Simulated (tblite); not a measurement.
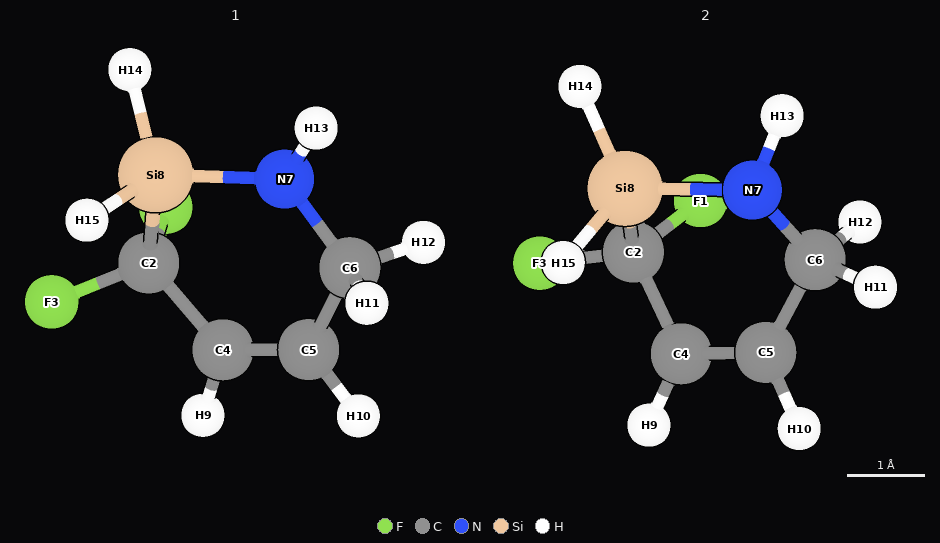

Two geometries of C4H7F2NSi, drawn at one scale. One is the start of a relaxation, the other its converged end. A ball-and-stick model, seen at a tilt.

The calculation used GFN2-xTB geometry optimisation, gas phase (tblite 0.8.0). 

> Which of the two is the end point?

Structure 1 is the relaxed one. Over 108 geometry steps the energy falls by 61.0 kJ/mol. The largest move after the best rigid fit is that of F1, 0.88 Å. By element the largest moves are F 0.88 Å, H 0.77 Å, N 0.42 Å, C 0.27 Å, Si 0.19 Å. Among the contacts that change: C5–Si8 2.893 → 3.133 Å, N7–Si8 1.777 → 1.710 Å, N7–H13 1.052 → 1.008 Å, C6–H11 1.131 → 1.102 Å. Among the angles between lasting bonds that change: C6–N7–Si8 111.3° → 125.9°, Si8–N7–H13 107.3° → 119.1°, C4–C2–Si8 102.5° → 113.3°. Among other motions, torsion angles change about C5–C6 by about 45°, C2–Si8 by about 30°, C2–C4 by about 25°. The run took 0.72 s on 1 thread of Arm Neoverse V1, on a shared host.
